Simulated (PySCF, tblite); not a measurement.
# C₄H₁₁AlOSi: geometry, infrared bands and NMR shifts

Wanted: the infrared bands and NMR shifts of C₄H₁₁AlOSi (`C=C1[CH2][AlH2-][O+]([SiH3])C1`), by calculation.

Programs: tblite 0.8.0 and PySCF 2.14.0, with density-fitted response routines of our own. Each step states its level of theory. These are calculated values for one molecule in the gas phase, unless marked as measured. Atoms count from 0, in the outputs and in this text.

### 1 Starting geometry

18 atoms, charge 0, multiplicity 1; geometry from: force field or distance geometry start.

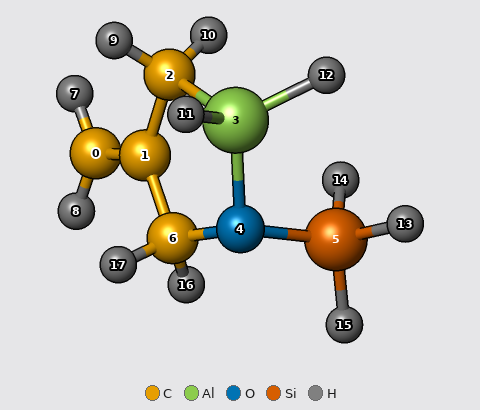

The starting geometry (carbon amber, aluminium green, oxygen blue, silicon orange, hydrogen grey), atoms numbered.

### 2 Relaxing the molecule with GFN2-xTB

The job: settings as JSON, then the geometry in Å.

```
{"job": {"kind": "relax", "xc": "GFN2-xTB", "basis": "xTB"}, "charge": 0, "multiplicity": 1}
C      2.398400    -0.559300    -0.376100
C      1.190700     0.024400    -0.198100
C      0.962300     0.875100     1.013000
Al    -0.874400     1.399900     0.660200
O     -1.193200     0.250700    -0.726100
Si    -2.000800    -1.127700    -0.048200
C      0.091300    -0.128100    -1.227900
H      3.193100    -0.425300     0.355700
H      2.588200    -1.163400    -1.255600
H      1.624700     1.758500     1.020800
H      1.033400     0.288100     1.945500
H     -0.951000     2.905400     0.177200
H     -1.810400     1.120700     1.950800
H     -3.272600    -0.722000     0.551900
H     -1.150400    -1.761500     0.974000
H     -2.282500    -2.103100    -1.095000
H      0.103500    -1.156200    -1.656300
H      0.341000     0.530000    -2.077500
```

On the command line:

```
OMP_NUM_THREADS=1 python probes_run.py task.json out
```

The driver reads the jobs from task.json and runs them one after another.

What it wrote:

```text
step      E/eV     max force
  0    -572.61500    2.954
  1    -572.84594    2.054
  2    -573.06970    0.843
  3    -573.16198    0.796
  4    -573.23191    0.678
  5    -573.28402    0.600
  6    -573.32979    0.471
  7    -573.36443    0.341
  8    -573.38947    0.368
  9    -573.41006    0.393
 10    -573.43421    0.400
 11    -573.46007    0.341
 12    -573.48051    0.326
 13    -573.49499    0.316
 14    -573.50829    0.226
 15    -573.51976    0.217
 16    -573.52788    0.182
 17    -573.53422    0.197
 18    -573.54095    0.216
 19    -573.55099    0.337
 20    -573.56629    0.444
 21    -573.58287    0.394
 22    -573.59410    0.244
 23    -573.60153    0.192
 24    -573.60786    0.230
 25    -573.61484    0.277
 26    -573.62196    0.224
 27    -573.62687    0.126
 28    -573.62942    0.088
 29    -573.63113    0.126
 30    -573.63285    0.154
 31    -573.63469    0.127
 32    -573.63626    0.081
 33    -573.63735    0.065
 34    -573.63814    0.083
 35    -573.63885    0.081
 36    -573.63952    0.056
 37    -573.64014    0.049
 38    -573.64062    0.046
 39    -573.64097    0.042
 40    -573.64126    0.034
 41    -573.64156    0.033
 42    -573.64184    0.043
 43    -573.64207    0.040
 44    -573.64223    0.025
 45    -573.64235    0.025
 46    -573.64248    0.036
 47    -573.64265    0.042
 48    -573.64284    0.038
 49    -573.64304    0.029
 50    -573.64322    0.031
 51    -573.64338    0.036
 52    -573.64352    0.032
 53    -573.64366    0.032
 54    -573.64379    0.028
 55    -573.64394    0.027
 56    -573.64410    0.031
 57    -573.64428    0.025
 58    -573.64448    0.029
 59    -573.64468    0.028
 60    -573.64487    0.031
 61    -573.64507    0.034
 62    -573.64527    0.037
 63    -573.64553    0.038
 64    -573.64587    0.052
 65    -573.64631    0.057
 66    -573.64675    0.041
 67    -573.64712    0.040
 68    -573.64749    0.043
 69    -573.64798    0.052
 70    -573.64869    0.059
 71    -573.64946    0.062
 72    -573.65006    0.069
 73    -573.65053    0.062
 74    -573.65075    0.081
 75    -573.65127    0.055
 76    -573.65168    0.033
 77    -573.65220    0.043
 78    -573.65244    0.053
 79    -573.65292    0.066
 80    -573.65363    0.067
 81    -573.65452    0.049
 82    -573.65510    0.047
 83    -573.65551    0.065
 84    -573.65598    0.079
 85    -573.65655    0.078
 86    -573.65743    0.041
 87    -573.65766    0.035
 88    -573.65791    0.032
 89    -573.65805    0.028
 90    -573.65825    0.036
 91    -573.65853    0.043
 92    -573.65879    0.037
 93    -573.65902    0.042
 94    -573.65925    0.040
 95    -573.65953    0.040
 96    -573.65982    0.035
 97    -573.66007    0.032
 98    -573.66026    0.037
 99    -573.66043    0.033
100    -573.66062    0.027
101    -573.66080    0.028
102    -573.66096    0.033
103    -573.66109    0.032
104    -573.66118    0.024
105    -573.66127    0.029
106    -573.66140    0.041
107    -573.66158    0.051
108    -573.66178    0.046
109    -573.66195    0.028
110    -573.66207    0.027
111    -573.66217    0.030
112    -573.66229    0.036
113    -573.66243    0.026
114    -573.66251    0.018
115    -573.66257    0.019
116    -573.66263    0.021
117    -573.66273    0.030
118    -573.66289    0.031
119    -573.66312    0.037
120    -573.66337    0.036
121    -573.66362    0.036
122    -573.66393    0.052
123    -573.66439    0.062
124    -573.66503    0.069
125    -573.66575    0.066
126    -573.66641    0.065
127    -573.66712    0.073
128    -573.66790    0.086
129    -573.66913    0.104
130    -573.67064    0.136
131    -573.67278    0.192
132    -573.67501    0.149
133    -573.67829    0.124
134    -573.67932    0.136
135    -573.68069    0.062
136    -573.68195    0.094
137    -573.68341    0.089
138    -573.68788    0.199
139    -573.69098    0.173
140    -573.69225    0.339
141    -573.69685    0.119
142    -573.69985    0.063
143    -573.70233    0.326
144    -573.70700    0.088
145    -573.70941    0.099
146    -573.70717    0.351
147    -573.71384    0.116
148    -573.71562    0.147
149    -573.71795    0.277
150    -573.72166    0.181
151    -573.72402    0.135
152    -573.72782    0.292
153    -573.73083    0.197
154    -573.73305    0.139
155    -573.73747    0.158
156    -573.74072    0.109
157    -573.74405    0.136
158    -573.74738    0.120
159    -573.74975    0.121
160    -573.75319    0.118
161    -573.75552    0.134
162    -573.75898    0.120
163    -573.76160    0.144
164    -573.76285    0.090
165    -573.76391    0.080
166    -573.76491    0.063
167    -573.76547    0.077
168    -573.76592    0.090
169    -573.76635    0.042
170    -573.76676    0.047
171    -573.76701    0.052
172    -573.76753    0.043
173    -573.76822    0.056
174    -573.76892    0.074
175    -573.76948    0.094
176    -573.76995    0.084
177    -573.77044    0.065
178    -573.77103    0.065
179    -573.77169    0.061
180    -573.77229    0.068
181    -573.77282    0.058
182    -573.77344    0.058
183    -573.77417    0.057
184    -573.77494    0.051
185    -573.77570    0.054
186    -573.77650    0.057
187    -573.77731    0.069
188    -573.77806    0.089
189    -573.77883    0.117
190    -573.77966    0.102
191    -573.78068    0.097
192    -573.78187    0.083
193    -573.78338    0.097
194    -573.78437    0.082
195    -573.78588    0.100
196    -573.78720    0.121
197    -573.78836    0.123
198    -573.78951    0.069
199    -573.79083    0.060
200    -573.79154    0.059
201    -573.79206    0.054
202    -573.79273    0.066
203    -573.79337    0.057
204    -573.79387    0.049
205    -573.79418    0.039
206    -573.79448    0.055
207    -573.79482    0.056
208    -573.79530    0.045
209    -573.79566    0.033
210    -573.79586    0.028
211    -573.79602    0.028
212    -573.79617    0.024
213    -573.79629    0.021
214    -573.79639    0.027
215    -573.79649    0.032
216    -573.79662    0.034
217    -573.79681    0.030
218    -573.79699    0.028
219    -573.79717    0.038
220    -573.79734    0.038
221    -573.79751    0.037
222    -573.79765    0.029
223    -573.79778    0.021
224    -573.79789    0.024
225    -573.79803    0.028
226    -573.79815    0.025
227    -573.79824    0.019
228    -573.79829    0.017
229    -573.79833    0.011
230    -573.79834    0.009
```

Along the way: (not every step is listed)

```
step  energy from step 0 (eV)  largest force (eV/Å)
   0                   0.0000                2.9536
   1                  -0.2309                2.0536
   2                  -0.4547                0.8433
   3                  -0.5470                0.7961
   4                  -0.6169                0.6780
   5                  -0.6690                0.6002
   6                  -0.7148                0.4710
   7                  -0.7494                0.3411
   8                  -0.7745                0.3676
  29                  -1.0161                0.1262
  50                  -1.0282                0.0310
  71                  -1.0345                0.0624
  92                  -1.0438                0.0370
 113                  -1.0474                0.0257
 134                  -1.0643                0.1364
 155                  -1.1225                0.1579
 176                  -1.1549                0.0837
 197                  -1.1734                0.1225
 218                  -1.1820                0.0281
 225                  -1.1830                0.0278
 226                  -1.1831                0.0247
 227                  -1.1832                0.0192
 228                  -1.1833                0.0168
 229                  -1.1833                0.0107
 230                  -1.1833                0.0091
```

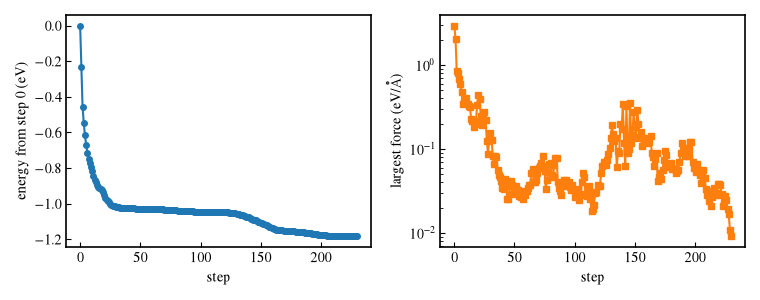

Energy and largest force along the relaxation.

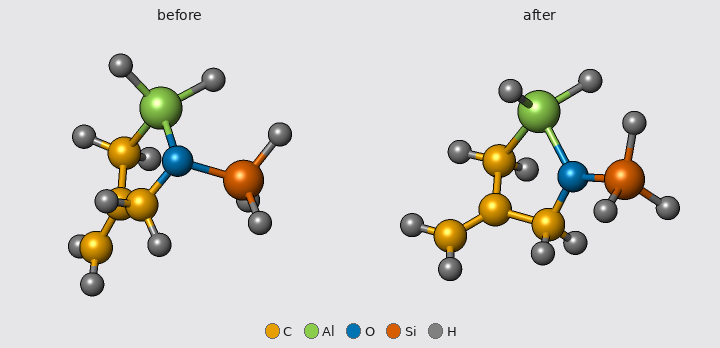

The geometry before (left) and after (right).

Close pairs (by a distance rule), those that changed most:

```
   bond  before (Å)  after (Å)  change (Å)
 Al3–O4       1.829      1.945      +0.117
 C2–Al3       1.943      2.040      +0.097
 O4–Si5       1.735      1.662      -0.073
Al3–H12       1.619      1.561      -0.058
  C0–C1       1.353      1.328      -0.025
Al3–H11       1.583      1.560      -0.023
 C6–H16       1.114      1.097      -0.016
Si5–H13       1.464      1.449      -0.014
```

The next job starts from the end point, and lists it.

### 3 Infrared spectrum with GFN2-xTB

The job: settings as JSON, then the geometry in Å.

```
{"job": {"kind": "ir", "xc": "GFN2-xTB", "basis": "xTB"}, "charge": 0, "multiplicity": 1}
C      2.362878     0.229024    -0.977398
C      1.416258     0.061755    -0.061469
C      1.236939     0.867874     1.174587
Al    -0.703980     1.430469     0.895699
O     -0.936276    -0.275444    -0.009963
Si    -2.377178    -0.951030    -0.489519
C      0.304606    -0.932682    -0.268966
H      3.153874     0.945053    -0.840344
H      2.385416    -0.343597    -1.890173
H      2.069605     1.566027     1.288624
H      1.262453     0.194085     2.046634
H     -1.083638     2.411169    -0.256823
H     -1.733881     1.235697     2.052409
H     -3.330039     0.063550    -0.086001
H     -2.483328    -2.232051     0.210283
H     -2.264347    -1.162084    -1.932749
H      0.402053    -1.777383     0.424698
H      0.309826    -1.324116    -1.291186
```

What it wrote:

```text
mode    cm-1     km/mol
  1      40.8      1.44
  2      65.0      0.24
  3      97.3      0.41
  4     146.7      1.32
  5     204.6      0.07
  6     249.8      3.67
  7     299.1     10.59
  8     340.2     13.82
  9     376.5     10.13
 10     404.1      5.62
 11     436.0      1.24
 12     482.4     31.36
 13     560.7     59.50
 14     580.1    215.67
 15     590.0     46.23
 16     608.3     79.14
 17     673.8    259.74
 18     688.0    130.68
 19     730.7    196.14
 20     756.2     45.51
 21     778.4    612.32
 22     790.1    409.36
 23     818.4      2.60
 24     856.1     30.58
 25     878.9     34.25
 26     950.3      1.40
 27     972.0      7.74
 28    1028.8    145.89
 29    1065.9     37.18
 30    1101.3     79.09
 31    1200.6      6.14
 32    1261.9     30.77
 33    1313.0      7.07
 34    1413.2      7.96
 35    1440.4      2.81
 36    1473.1      0.14
 37    1699.0    278.98
 38    1701.1    331.70
 39    1714.0    142.74
 40    2268.5    329.64
 41    2282.6    124.87
 42    2395.0    204.32
 43    2836.1     47.36
 44    2898.6     45.09
 45    2938.8     38.13
 46    2959.3     35.74
 47    3093.0     30.06
 48    3133.4     36.48
```

The strongest bands and the atoms that carry them (share of the mass-weighted mode):

```
cm⁻¹  km/mol                                   atoms
 580   215.7    H12 26 %, C2 21 %, H11 18 %, H9 12 %
 674   259.7             H12 22 %, H11 19 %, C2 11 %
 778   612.3  H15 29 %, H14 24 %, H12 17 %, H11 15 %
 790   409.4   O4 22 %, Si5 20 %, H14 19 %, H15 18 %
1699   279.0              C1 37 %, H12 31 %, C0 26 %
1701   331.7                      H12 43 %, H11 35 %
2268   329.6                      H14 66 %, H15 30 %
2395   204.3                                H13 97 %
```

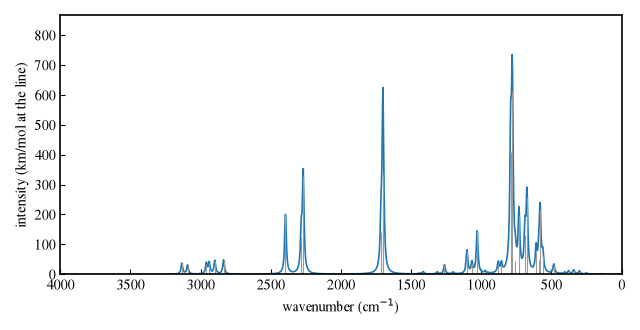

The infrared spectrum from these modes, unscaled. Lines are broadened to a width of 14 cm⁻¹ (Lorentzian).

### 4 Nuclear shieldings: PBE0/pcSseg-1

Same as in step 3 but for these lines:

```diff
@@ -1,2 +1,2 @@
-{"job": {"kind": "ir", "xc": "GFN2-xTB", "basis": "xTB"}, "charge": 0, "multiplicity": 1}
+{"job": {"kind": "nmr", "xc": "PBE0", "basis": "pcSseg-1"}, "charge": 0, "multiplicity": 1}
 C      2.362878     0.229024    -0.977398
```

Method: GIAO PBE0/pcSseg-1 NMR shielding, non-relativistic, gas phase.

What it wrote:

```text
coarse grid: 15504 points
cycle   1  E = -765.4928489066  dE =  7.189e-01  |g| = 6.343e-01  |ddm| = 3.798e+00
cycle   2  E = -765.4350135085  dE =  5.784e-02  |g| = 8.501e-01  |ddm| = 1.137e+00
cycle   3  E = -765.5761320738  dE = -1.411e-01  |g| = 1.004e-01  |ddm| = 6.872e-01
cycle   4  E = -765.5777457729  dE = -1.614e-03  |g| = 4.046e-02  |ddm| = 1.114e-01
cycle   5  E = -765.5781291468  dE = -3.834e-04  |g| = 9.981e-03  |ddm| = 4.494e-02
cycle   6  E = -765.5781484231  dE = -1.928e-05  |g| = 4.862e-03  |ddm| = 1.236e-02
cycle   7  E = -765.5781543832  dE = -5.960e-06  |g| = 6.169e-04  |ddm| = 4.752e-03
final grid: 138952 points
cycle   8  E = -765.6285024307  dE = -2.386e-05  |g| = 1.005e-02  |ddm| = 2.447e-02
cycle   9  E = -765.6284839322  dE =  1.850e-05  |g| = 1.406e-02  |ddm| = 1.730e-02
cycle  10  E = -765.6285229190  dE = -3.899e-05  |g| = 1.315e-03  |ddm| = 1.040e-02
cycle  11  E = -765.6285233025  dE = -3.835e-07  |g| = 1.766e-04  |ddm| = 1.150e-03
cycle  12  E = -765.6285233087  dE = -6.224e-09  |g| = 9.051e-05  |ddm| = 2.898e-04
cycle  13  E = -765.6285233105  dE = -1.824e-09  |g| = 3.541e-05  |ddm| = 1.164e-04
cycle  14  E = -765.6285233108  dE = -2.915e-10  |g| = 5.100e-06  |ddm| = 3.378e-05
converged SCF energy = -765.6285233108

GIAO shielding tensors (ppm)
atom      isotropic    diamagn.    paramagn.     s11        s22        s33       span
  0 C       75.084     251.144    -176.060    -20.835     97.937    148.150    168.985
  1 C       31.027     263.867    -232.840    -88.923     33.419    148.585    237.508
  2 C      160.834     249.978     -89.143    136.556    157.661    188.286     51.730
  3 Al     398.310     795.235    -396.925    382.436    401.753    410.742     28.306
  4 O      326.709     405.738     -79.029    305.142    333.285    341.699     36.557
  5 Si     371.891     880.050    -508.159    328.427    340.637    446.610    118.182
  6 C      108.793     247.249    -138.456     78.178    100.029    148.173     69.995
  7 H       26.617      30.552      -3.935     23.632     25.257     30.961      7.330
  8 H       26.756      31.461      -4.705     23.433     25.371     31.464      8.031
  9 H       29.678      31.112      -1.433     25.701     28.304     35.030      9.329
 10 H       30.046      30.284      -0.238     26.808     27.446     35.885      9.078
 11 H       27.536      30.499      -2.964     24.354     25.683     32.570      8.216
 12 H       27.303      30.402      -3.099     23.940     25.882     32.089      8.149
 13 H       26.401      29.320      -2.920     22.135     25.843     31.223      9.088
 14 H       26.860      29.059      -2.198     23.497     24.989     32.094      8.597
 15 H       26.883      29.495      -2.612     23.373     25.339     31.936      8.563
 16 H       27.169      31.102      -3.932     23.502     26.072     31.934      8.432
 17 H       27.560      33.045      -5.485     23.277     27.676     31.728      8.451
```

Run time: 69 s. Hardware: 1 thread of Arm Neoverse N1, shared host; peak memory 0.85 GiB.

Shifts follow as δ = σ(reference) − σ, with reference shieldings (ppm) from runs at the same level and on the same kind of geometry: 1H TMS 31.72, 13C TMS 186.9, 29Si TMS 349.2, 17O H2O 336.1, 27Al AlH4- 490.0. The references are single molecules in the gas phase, so shifts against H2O, NH3, PH3, H3PO4 or CFCl3 are not on the usual liquid scales and can be off by tens of ppm. Shifts against hydride references such as AlH4− lie on their own scale. Atoms listed in one row are averaged.

```
        atoms                                                    environment  σ (ppm)  δ (ppm)
           C1                                fully substituted alkene carbon     31.0    155.9
           C0                                           terminal =CH2 carbon     75.1    111.8
           C6                                    allylic sp3 CH2 bonded to O    108.8     78.1
           C2                                   allylic sp3 CH2 bonded to Al    160.8     26.1
           H7                             hydrogen on a terminal =CH2 carbon    26.62     5.10
H13, H14, H15                              hydrogen on a silicon bonded to O    26.71     5.00
           H8                             hydrogen on a terminal =CH2 carbon    26.76     4.96
     H16, H17                     hydrogen on an allylic sp3 CH2 bonded to O    27.36     4.35
     H11, H12  hydrogen on an aluminium bonded to C, O, in a 5-membered ring    27.42     4.30
      H9, H10                    hydrogen on an allylic sp3 CH2 bonded to Al    29.86     1.85
          Al3            aluminium bonded to C, O, 2 H, in a 5-membered ring    398.3     91.7
           O4                                 donor oxygen of a Lewis adduct    326.7      9.4
          Si5                                       silicon bonded to O, 3 H    371.9    -22.7
```

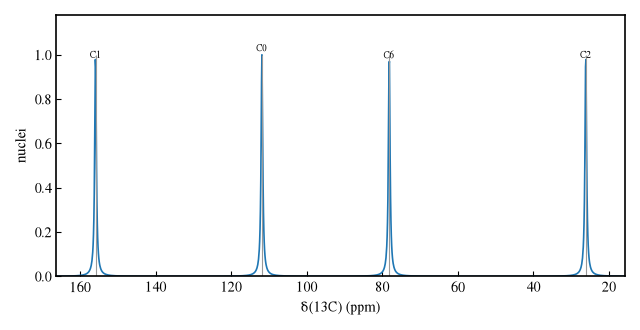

13C lines at the computed shifts, without couplings. Lines are broadened to a width of 0.52 ppm (Lorentzian).

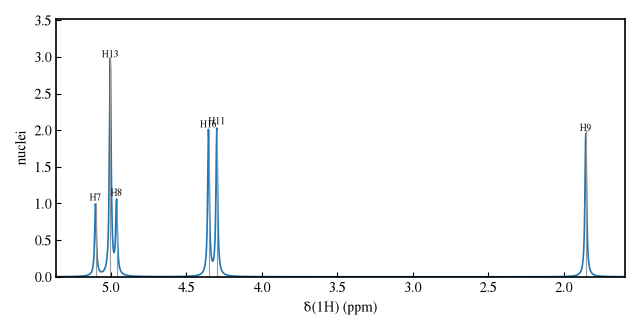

1H lines at the computed shifts, without couplings. Lines are broadened to a width of 0.01 ppm (Lorentzian).

Charges from the same density, by scheme (e):

```
atoms  Mulliken    IAO  Hirshfeld  ESP fit
   C0     -0.06  -0.35      -0.12    -0.70
   C1     -0.46   0.03       0.00     0.35
   C2     -0.44  -0.61      -0.22    -0.65
  Al3      0.86   0.67       0.35     0.77
   O4     -0.78  -0.59      -0.13    -0.22
  Si5      0.72   0.86       0.43     0.57
   C6      0.21  -0.06       0.02    -0.23
```

Hirshfeld charges:

C0 -0.12; C1 0.00; C2 -0.22; Al3 0.35; O4 -0.13; Si5 0.43; C6 0.02; H7 0.05; H8 0.04; H9 0.03; H10 0.03; H11 -0.20; H12 -0.20; H13 -0.05; H14 -0.07; H15 -0.07; H16 0.05; H17 0.05

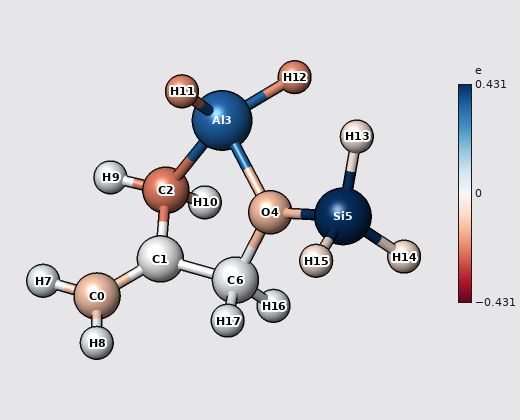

Hirshfeld charges, as colours on the atoms.

Mayer bond orders: C0–C1 1.96, C1–C2 1.05, C2–Al3 0.73, Al3–O4 0.28, O4–Si5 0.75, O4–C6 0.77, C6–C1 1.02.

Ring of atoms C1, C2, Al3, O4, C6: NICS(0) -4.6, NICS(1) -3.1, NICS(1)zz -0.8 ppm (means of both faces; NICS(1) differs between them: -4.2 and -1.9).

The fields below are evaluated on a grid from the run's orbitals.

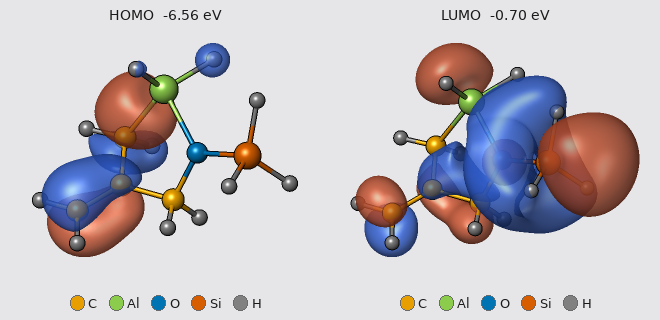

Frontier orbitals at PBE0/pcSseg-1; each surface holds 70 % of the orbital's density, blue and red mark the sign.

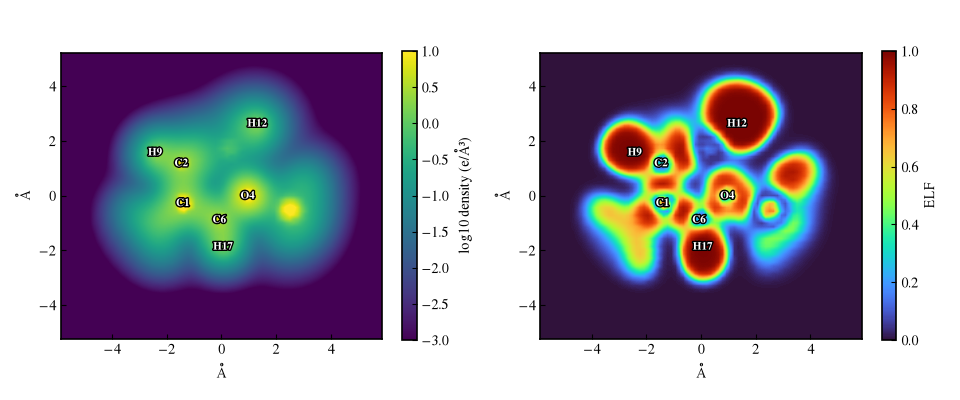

Density (left) and ELF (right) in a plane through or near 7 of the atoms.

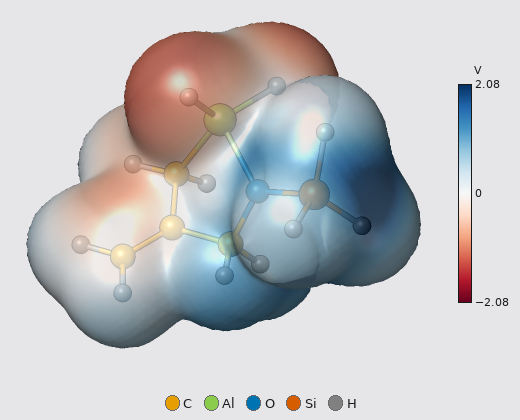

Electrostatic potential on the surface of density 0.002 e/bohr³; red is low, blue high. It runs from -1.15 to 2.08 V.

### 5 What came out

```
                                                              quantity                                   value
                             strongest single infrared mode (GFN2-xTB)                    778 cm⁻¹, 612 km/mol
                                          zero-point energy (GFN2-xTB)                           79.5 kcal/mol
                                13C shifts against TMS (PBE0/pcSseg-1)            155.9, 111.8, 78.1, 26.1 ppm
1H shifts against TMS (PBE0/pcSseg-1, means over atoms taken as alike)  5.10, 5.00, 4.96, 4.35, 4.30, 1.85 ppm
                             27Al shifts against AlH4- (PBE0/pcSseg-1)                                91.7 ppm
                                17O shifts against H2O (PBE0/pcSseg-1)                                 9.4 ppm
                               29Si shifts against TMS (PBE0/pcSseg-1)                               -22.7 ppm
                                 surface potential, least and greatest                      -1.15 V and 2.08 V
```

In words: The optimisation took 230 steps and gained 1.183 eV; among the close pairs (by a distance rule), Al3–O4 changed most, from 1.829 to 1.945 Å. All 48 modes are real, so the xTB geometry is a minimum. The strongest single mode, at 778 cm⁻¹, is spread over several atoms, H15, H14, H12, H11 among them. Unscaled tight-binding wavenumbers are off by several per cent, some by more. Its intensities can rank the bands wrongly. C1 (fully substituted alkene carbon) lies farthest downfield among carbon, at 155.9 ppm; the olefinic region. At PBE0/pcSseg-1: Shielding is most anisotropic at C1 (span 238 ppm, paramagnetic term -233 ppm). By nearest atom (PBE0/pcSseg-1), the HOMO sits on C0, C2 about 25 % each; C1 14 % and the LUMO on Si5 17 %; H13, H14, H15 about 13 % each.
